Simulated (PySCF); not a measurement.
```xyz
18
charge 0, multiplicity 1
O    -0.4995   -2.1365    1.1310
C    -0.4536   -0.8082    0.7452
C    -0.7926   -0.5998   -0.7153
C    -0.5295    0.8112   -1.3013
C     1.0014    0.9093   -1.4315
C     1.5872    0.6693    0.0214
O     1.0019    1.0631    1.1953
C     0.9506   -0.3502    0.9247
H    -1.3711   -2.3850    0.9402
H    -1.0631   -0.1975    1.4308
H    -1.8349   -1.0177   -0.7906
H    -0.2008   -1.3006   -1.2973
H    -0.7975    1.5184   -0.5902
H    -1.0875    0.9294   -2.1793
H     1.3688    1.8823   -1.7825
H     1.4775    0.1315   -1.9906
H     2.6687    0.6839    0.0875
H     1.5913   -1.0125    1.5555
```

Geometry: a frame of a GFN2-xTB molecular-dynamics simulation, not a minimum.

What structure does this define?

Formula C₆H₁₀O₂. Its SMILES string is `O[C@@H]1CCC[C@H]2O[C@@H]12`. Independent rings (smallest set): 1 of 3 members, 1 of 6 members. Among its groups: alcohol, ether. Coordination, clear cases only: 1 O bent; 4 C tetrahedral.

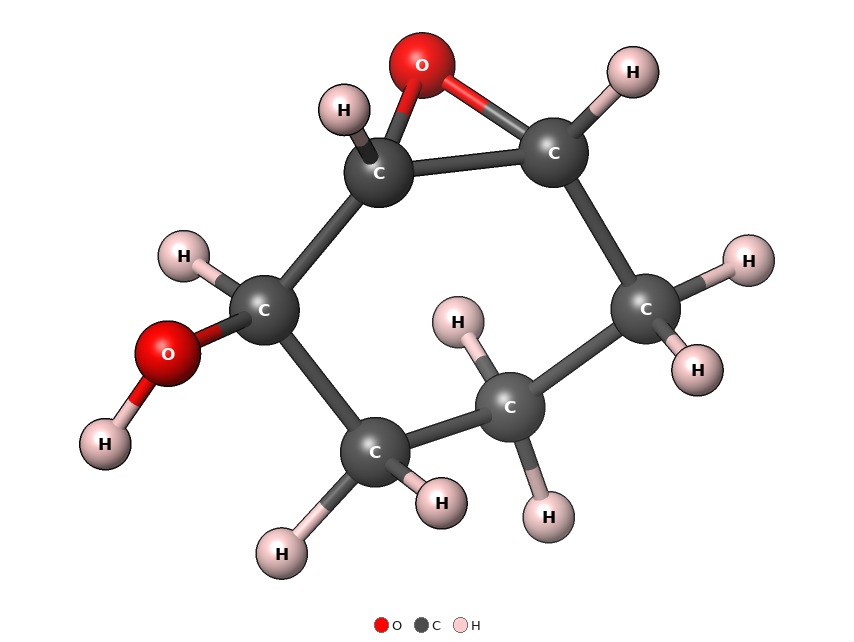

Run time: the PBE0/pcSseg-1 NMR shielding run behind this (18 atoms in its input) took 83 s of wall time on one thread (processor not recorded).
